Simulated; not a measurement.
# The band structure of TiSi₂N₄ monolayer

TiSi₂N₄ monolayer; a = 2.921 Å in the plane. These bands were calculated with the PBE functional (a plane-wave cutoff of 420 eV and 18 × 18 × 1 k-points). Zero is the top of the valence band.

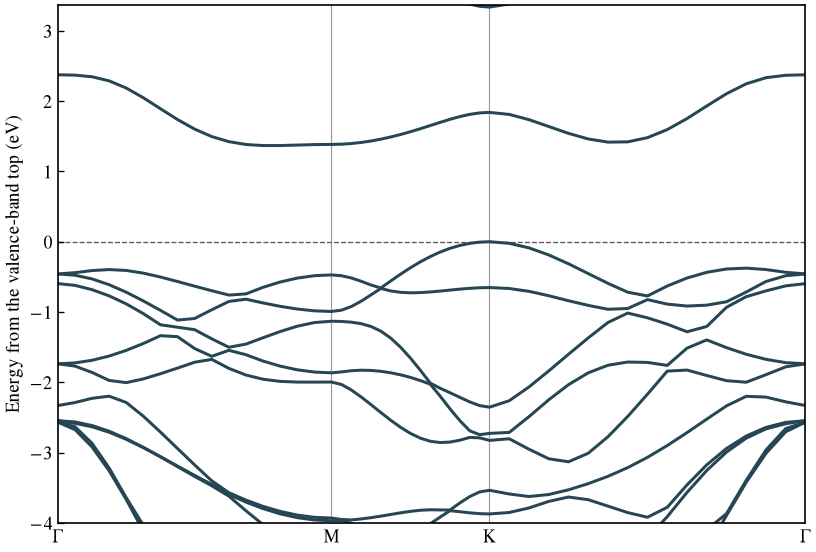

## Exercises

1. Where on the path does the valence band peak?
2. Where does the lowest empty state lie?
3. Is the gap on this path direct, and how large is it?

## Answers

1. At K.
2. Between M and Γ (about 25 % of the way from M).
3. Indirect, 1.37 eV; the smallest vertical gap is 1.82 eV.

PBE as a rule gives too small a gap, so the measured one is probably larger.

Measured cost: 22 s on 2 threads of Arm Neoverse V2, shared host (SCF, bands and DOS, PBE-D3(BJ), TiSi2N4, 7 atoms, k-mesh 18×18×1, cutoff 420 eV).
